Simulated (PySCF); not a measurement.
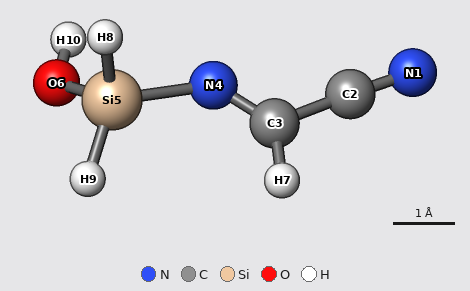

The structure as given in the input (ball-and-stick view, seen at a tilt; atoms are numbered from 1 in the order of the input). Bond lengths as drawn: C–C 1.44 Å, C–H 1.10 Å, C–N 1.16 to 1.21 Å, H–O 0.95 Å, H–Si 1.43 to 1.46 Å, N–Si 1.77 Å and O–Si 1.62 Å.

## C2H4N2OSi: geometry relaxation

C2H4N2OSi, computed with PBE0-D3(BJ)/def2-SVP geometry optimisation, gas phase (PySCF 2.14.0).

## Input
```
{"job": {"xc": "PBE0", "basis": "def2-SVP", "d3": "d3bj", "grid": 1, "shake": 0.01, "kind": "geom"}, "charge": 0, "multiplicity": 1}
N      3.549610     1.027180     0.002000
C      2.544060     0.455400    -0.047300
C      1.326370    -0.303480    -0.117880
N      0.269750     0.221590     0.136400
Si    -1.389520    -0.386230     0.211130
O     -2.310360     0.703250    -0.561460
H      1.515780    -1.353080    -0.395590
H     -1.597310    -0.406670     1.659920
H     -1.693270    -1.612400    -0.459370
H     -2.164660     1.633530    -0.448920
```

The first line tells a small driver script what to run in PySCF; the rest is the geometry in Å.

Run as:
```bash
OMP_NUM_THREADS=1 python <driver script> task.json out
```

## Log
```
step   0  E = -552.12880875  max force = 0.088616
step   1  E = -552.13698848  max force = 0.020771
step   2  E = -552.13759545  max force = 0.007163
step   3  E = -552.13774493  max force = 0.005596
step   4  E = -552.13787876  max force = 0.005911
step   5  E = -552.13798131  max force = 0.003238
step   6  E = -552.13803196  max force = 0.004567
step   7  E = -552.13807469  max force = 0.001826
step   8  E = -552.13810334  max force = 0.001025
step   9  E = -552.13812568  max force = 0.000456
step  10  E = -552.13814445  max force = 0.000506
step  11  E = -552.13814556  max force = 0.000210
optimisation converged
```

## Trajectory as extended XYZ (Å, eV, eV/Å), 10 of the 12 frames kept, from step=0 to step=11
```
10
Properties=species:S:1:pos:R:3:forces:R:3 step=0 energy=-15024.19015
N     3.5496    1.0272    0.0020    0.0290   0.0721   0.0220
C     2.5441    0.4554   -0.0473    0.9369   0.3224  -0.0646
C     1.3264   -0.3035   -0.1179    3.6405  -1.8229  -0.7890
N     0.2697    0.2216    0.1364   -4.5568   1.5457   0.8477
Si   -1.3895   -0.3862    0.2111    0.9247   1.0030   0.5179
O    -2.3104    0.7033   -0.5615   -0.7888  -0.0041  -0.6749
H     1.5158   -1.3531   -0.3956   -0.1289  -0.4068  -0.1228
H    -1.5973   -0.4067    1.6599   -0.1711  -0.2109   0.5220
H    -1.6933   -1.6124   -0.4594   -0.0312  -1.1649  -0.4333
H    -2.1647    1.6335   -0.4489    0.1457   0.6664   0.1751
10
Properties=species:S:1:pos:R:3:forces:R:3 step=1 energy=-15024.41273
N     3.5055    0.8772   -0.4410    0.0373   0.0170  -0.0071
C     2.4926    0.3164   -0.4715   -0.0419  -0.0379  -0.0190
C     1.2392   -0.4113   -0.5022   -1.0681   0.5062   0.2627
N     0.1396    0.1694   -0.2223    0.9723  -0.2375  -0.1093
Si   -1.5139   -0.4002   -0.1110    0.0592  -0.2684  -0.0933
O    -2.4762    0.6952   -0.8878    0.0108   0.0694  -0.0033
H     1.3353   -1.4768   -0.7746    0.0506  -0.1419  -0.0422
H    -1.7778   -0.5141    1.3507    0.0141   0.0791   0.0281
H    -1.7335   -1.7292   -0.7643   -0.0215   0.1518  -0.0219
H    -2.3080    1.6286   -0.7102   -0.0129  -0.1378   0.0052
10
Properties=species:S:1:pos:R:3:forces:R:3 step=2 energy=-15024.42925
N     3.5101    0.8569   -0.4789   -0.0057  -0.0066  -0.0198
C     2.4891    0.3096   -0.4790    0.0732   0.0113   0.0563
C     1.2262   -0.4013   -0.4740   -0.3683   0.0443  -0.0606
N     0.1449    0.1897   -0.1944    0.3030   0.0443   0.0194
Si   -1.5022   -0.4018   -0.1145   -0.0467  -0.1361   0.0241
O    -2.4679    0.6879   -0.8932   -0.0149   0.0105  -0.0379
H     1.3092   -1.4720   -0.7497    0.0448  -0.0305   0.0114
H    -1.7840   -0.5205    1.3445    0.0033   0.0335   0.0065
H    -1.7087   -1.7109   -0.7974    0.0194   0.0289  -0.0175
H    -2.3138    1.6176   -0.6976   -0.0081   0.0003   0.0182
10
Properties=species:S:1:pos:R:3:forces:R:3 step=4 energy=-15024.43695
N     3.5427    0.7811   -0.4782   -0.0009  -0.0084  -0.0060
C     2.4986    0.2797   -0.4760   -0.0113   0.0031   0.0196
C     1.2032   -0.3789   -0.4792    0.3039  -0.1995  -0.1574
N     0.1539    0.2396   -0.1690   -0.2414   0.1788   0.1168
Si   -1.4867   -0.3901   -0.1053   -0.0400   0.0313  -0.0015
O    -2.4771    0.6667   -0.9015    0.0246  -0.0125  -0.0055
H     1.2563   -1.4462   -0.7856   -0.0231   0.0311   0.0222
H    -1.7832   -0.4991    1.3518   -0.0079  -0.0067  -0.0121
H    -1.6361   -1.6964   -0.8018    0.0145  -0.0414   0.0083
H    -2.3689    1.5989   -0.6895   -0.0185   0.0242   0.0156
10
Properties=species:S:1:pos:R:3:forces:R:3 step=5 energy=-15024.43975
N     3.5600    0.7436   -0.4845    0.0053  -0.0046  -0.0044
C     2.5059    0.2637   -0.4780   -0.0614  -0.0045   0.0307
C     1.1982   -0.3712   -0.4796    0.1665  -0.0761  -0.1348
N     0.1583    0.2596   -0.1508   -0.0985   0.0767   0.0754
Si   -1.4816   -0.3817   -0.1005   -0.0030   0.0306  -0.0154
O    -2.4778    0.6629   -0.9063    0.0397  -0.0059   0.0017
H     1.2296   -1.4320   -0.8079   -0.0194   0.0051   0.0257
H    -1.7932   -0.4921    1.3525   -0.0105  -0.0059  -0.0006
H    -1.6001   -1.6933   -0.7961   -0.0006  -0.0126   0.0116
H    -2.3965    1.5957   -0.6830   -0.0181  -0.0029   0.0101
10
Properties=species:S:1:pos:R:3:forces:R:3 step=6 energy=-15024.44112
N     3.5718    0.6896   -0.4821    0.0031   0.0199   0.0098
C     2.5061    0.2362   -0.4812    0.0162  -0.1074  -0.0432
C     1.1870   -0.3712   -0.4966    0.0201   0.2348   0.0378
N     0.1741    0.2859   -0.1211   -0.0299  -0.1624  -0.0196
Si   -1.4671   -0.3643   -0.0872    0.0180   0.0205  -0.0198
O    -2.4661    0.6609   -0.9139    0.0374   0.0085  -0.0022
H     1.1810   -1.4186   -0.8636   -0.0249  -0.0032   0.0121
H    -1.8068   -0.4708    1.3590   -0.0047  -0.0012   0.0101
H    -1.5448   -1.6849   -0.7752   -0.0211   0.0166   0.0110
H    -2.4324    1.5924   -0.6723   -0.0140  -0.0261   0.0041
10
Properties=species:S:1:pos:R:3:forces:R:3 step=7 energy=-15024.44229
N     3.5925    0.6514   -0.4917    0.0017   0.0015   0.0036
C     2.5166    0.2226   -0.4866   -0.0345   0.0197   0.0015
C     1.1844   -0.3528   -0.4963   -0.0921   0.0591   0.0193
N     0.1737    0.2991   -0.1044    0.0939  -0.0868  -0.0169
Si   -1.4643   -0.3606   -0.0819    0.0215   0.0172  -0.0039
O    -2.4629    0.6562   -0.9181    0.0241   0.0101  -0.0117
H     1.1596   -1.3948   -0.8772    0.0061  -0.0237  -0.0075
H    -1.8186   -0.4705    1.3610    0.0047   0.0055   0.0035
H    -1.5277   -1.6813   -0.7703   -0.0134   0.0104   0.0057
H    -2.4505    1.5859   -0.6686   -0.0121  -0.0130   0.0064
10
Properties=species:S:1:pos:R:3:forces:R:3 step=9 energy=-15024.44367
N     3.5800    0.6734   -0.4919   -0.0017   0.0011  -0.0003
C     2.5113    0.2266   -0.4913    0.0202  -0.0057  -0.0049
C     1.1877   -0.3671   -0.5029   -0.0157   0.0155  -0.0008
N     0.1769    0.2746   -0.1007   -0.0023  -0.0235   0.0041
Si   -1.4671   -0.3627   -0.0770   -0.0024  -0.0002   0.0054
O    -2.4475    0.6674   -0.9181    0.0088   0.0032  -0.0130
H     1.1716   -1.4071   -0.8919    0.0009   0.0032  -0.0009
H    -1.8215   -0.4629    1.3667    0.0022   0.0061   0.0000
H    -1.5586   -1.6828   -0.7620   -0.0025  -0.0009   0.0002
H    -2.4298    1.5957   -0.6651   -0.0076   0.0013   0.0101
10
Properties=species:S:1:pos:R:3:forces:R:3 step=10 energy=-15024.44419
N     3.5838    0.6532   -0.4996   -0.0023  -0.0006  -0.0029
C     2.5129    0.2119   -0.5011    0.0260  -0.0056  -0.0017
C     1.1851   -0.3724   -0.5144    0.0066  -0.0075  -0.0023
N     0.1857    0.2628   -0.0761   -0.0200   0.0035   0.0017
Si   -1.4646   -0.3569   -0.0636   -0.0092  -0.0090   0.0108
O    -2.4253    0.6774   -0.9219   -0.0043   0.0030  -0.0122
H     1.1553   -1.3989   -0.9374    0.0008   0.0087   0.0006
H    -1.8353   -0.4441    1.3766    0.0015   0.0044  -0.0011
H    -1.5640   -1.6791   -0.7433    0.0024  -0.0027  -0.0028
H    -2.4309    1.6013   -0.6535   -0.0016   0.0057   0.0100
10
Properties=species:S:1:pos:R:3:forces:R:3 step=11 energy=-15024.44421
N     3.5881    0.6399   -0.5051   -0.0003  -0.0010  -0.0028
C     2.5150    0.2039   -0.5054    0.0100  -0.0025   0.0020
C     1.1837   -0.3732   -0.5180    0.0063  -0.0068  -0.0001
N     0.1890    0.2610   -0.0673   -0.0108   0.0049  -0.0037
Si   -1.4635   -0.3537   -0.0590   -0.0038  -0.0050   0.0077
O    -2.4187    0.6816   -0.9225   -0.0038   0.0028  -0.0077
H     1.1470   -1.3944   -0.9528    0.0002   0.0038  -0.0005
H    -1.8401   -0.4365    1.3798    0.0010   0.0015  -0.0001
H    -1.5628   -1.6766   -0.7376    0.0012  -0.0002  -0.0022
H    -2.4349    1.6032   -0.6464    0.0000   0.0025   0.0074
```

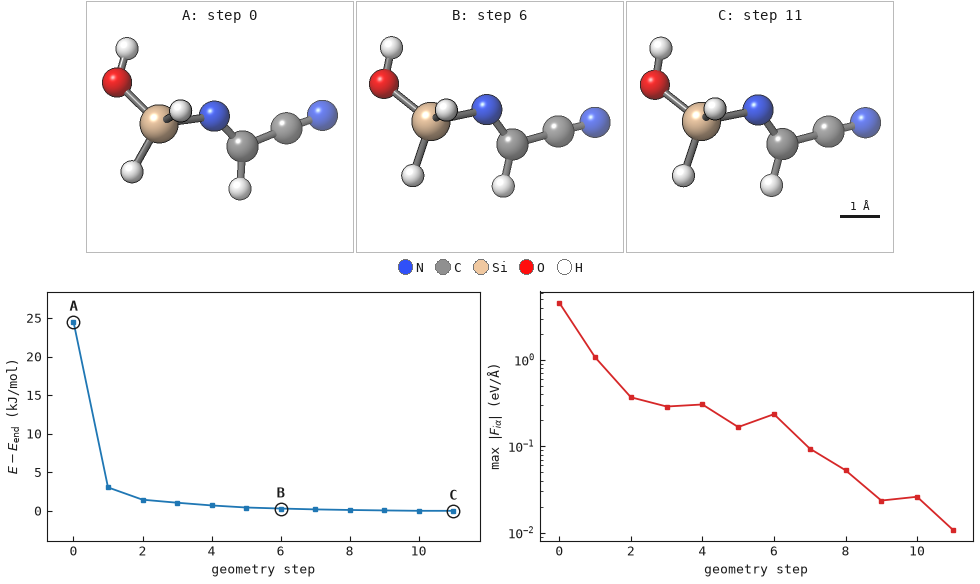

Frames of the relaxation (ball-and-stick view, seen at a tilt) above the curves, on which the letters mark them (steps are counted from 0).

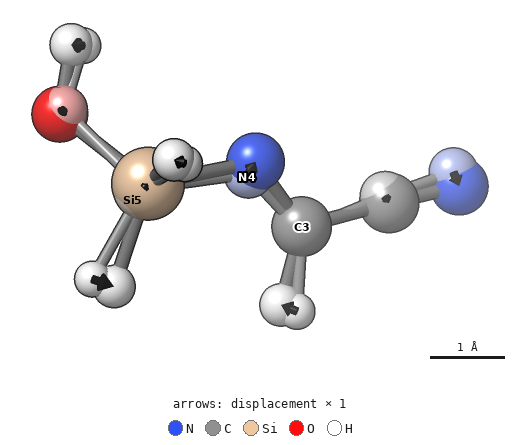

Start (faint) and end (solid) with the displacements as black arrows, at true length (ball-and-stick view, seen at a tilt). The two geometries are laid on each other by the best rigid fit. The atom that moves furthest after the best rigid fit is H9 (0.33 Å). By element the largest moves are H 0.33 Å, N 0.21 Å, O 0.11 Å, C 0.10 Å, Si 0.09 Å. Distances before and after: Si5–H9 1.430 → 1.490 Å, C3–N4 1.207 → 1.263 Å, Si5–O6 1.622 → 1.652 Å, Si5–H8 1.464 → 1.490 Å. Among the angles that change: C3–N4–Si5 132.9° → 124.4°, N4–Si5–H9 118.3° → 111.7°, N4–Si5–H8 100.4° → 105.1°. The energy falls by 24.5 kJ/mol in 11 geometry steps. The largest force component goes from 4.6 to 0.011 eV/Å. (Atoms are counted from 1 in the order of the input.)

## Key numbers

```json
{"quantity": "outcome", "value": "converged"}
{"quantity": "total energy", "value": "−552.138146 hartree"}
{"quantity": "dipole moment", "value": "2.81 D"}
{"quantity": "point group", "value": "C1"}
{"quantity": "hardware", "value": "1 CPU thread, shared host"}
{"quantity": "wall time", "value": "51 s"}
{"quantity": "peak memory", "value": "0.43 GiB"}
```

Hardware used: one thread of Arm Neoverse V1. The machine was shared with other jobs.
